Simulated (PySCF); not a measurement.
# CHP (methylidynephosphane) at PBE/STO-6G

Aim: the vertical ionisation energy of CHP (methylidynephosphane) at PBE/STO-6G, from 2 runs. Input form: a Python script.

Program for the calculation: PySCF 2.14.0.

12 further runs of the same task are left out: 1 that didn't finish, 11 set aside as unsound or not needed.

## 1. Starting point

The species is CHP (3 atoms), meant as a singlet with charge 0. SMILES: `C#P`. The shape is that of a GFN2-xTB optimisation.

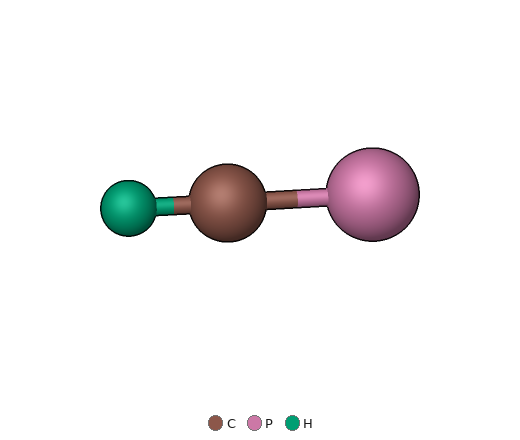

Viewed from a chosen angle; carbon brown, phosphorus pink, hydrogen teal.

## 2. The energy at PBE/STO-6G

Contents of input.py:

```python
from pyscf import gto, dft

molecule = gto.Mole()
molecule.atom = '''
C       -0.137100       0.059840      -0.066440
P        1.149220      -0.512680       0.574210
H       -1.012120       0.452840      -0.507770
'''
molecule.verbose = 3
molecule.charge = 0
molecule.basis = 'sto-6g'
molecule.max_memory = 1860
molecule.build()

mf = dft.RKS(molecule, xc='pbe')
mf.conv_tol = 1e-10
mf.grids.level = 5
mf.kernel()
if not mf.converged:
    mf = mf.newton().run(mf.mo_coeff, mf.mo_occ)

energy = mf.e_tot
print('Final energy', energy)
```

On the command line:

```
$ OMP_NUM_THREADS=1 python input.py
```

Log:

```text
converged SCF energy = -378.4454422286
Final energy -378.44544222860014
```

Run time: 2.2 s. Hardware: 1 thread of Arm Neoverse V1, shared host; peak memory 0.17 GiB.

## 3. The doublet cation, same level

Contents of run.py:

```python
from pyscf import gto, dft

mol = gto.Mole()
mol.atom = [
    ('C', (-0.137100, 0.059840, -0.066440)),
    ('P', (1.149220, -0.512680, 0.574210)),
    ('H', (-1.012120, 0.452840, -0.507770)),
]
mol.spin = 1
mol.verbose = 3
mol.max_memory = 1860
mol.basis = 'sto-6g'
mol.charge = 1
mol.build()

mf = dft.UKS(mol, xc='pbe')
mf.grids.level = 5
mf.conv_tol = 1e-10
mf.kernel()
if not mf.converged:
    mf = mf.newton().run(mf.mo_coeff, mf.mo_occ)

etot = mf.e_tot
print('Final energy', etot)
```

On the command line:

```
$ OMP_NUM_THREADS=1 python run.py
```

Log:

```text
WARN: HOMO -0.245254320503699 >= LUMO -0.245254320503698

converged SCF energy = -378.124587987659  <S^2> = 0.75194742  2S+1 = 2.0019465
Final energy -378.1245879876593
```

It took 3.3 s on 1 thread of Arm Neoverse V1, shared host; peak memory 0.17 GiB.

## 4. What came out

Level: PBE/STO-6G.

| quantity | value |
| --- | --- |
| singlet CHP: total energy | -378.44544 Eh |
| singlet CHP: dipole moment | 0.08 D |
| singlet CHP: HOMO energy | -3.81 eV |
| singlet CHP: LUMO energy | 2.15 eV |
| singlet CHP: HOMO–LUMO gap | 5.96 eV |
| doublet cation: total energy | -378.12459 Eh |
| doublet cation: HOMO energy (highest over α and β) | -13.88 eV |
| doublet cation: LUMO energy (lowest over α and β) | -13.52 eV |
| doublet cation: ⟨S²⟩ | 0.752 |
| vertical ionisation energy (to the doublet cation) | 8.731 eV |

**Reading.** Removing an electron at fixed nuclei costs 8.73 eV (842 kJ/mol). −ε(HOMO) before ionisation, 3.81 eV, is 4.92 eV below this ionisation energy. In a minimal basis such a difference can be off by several eV, whatever the method.
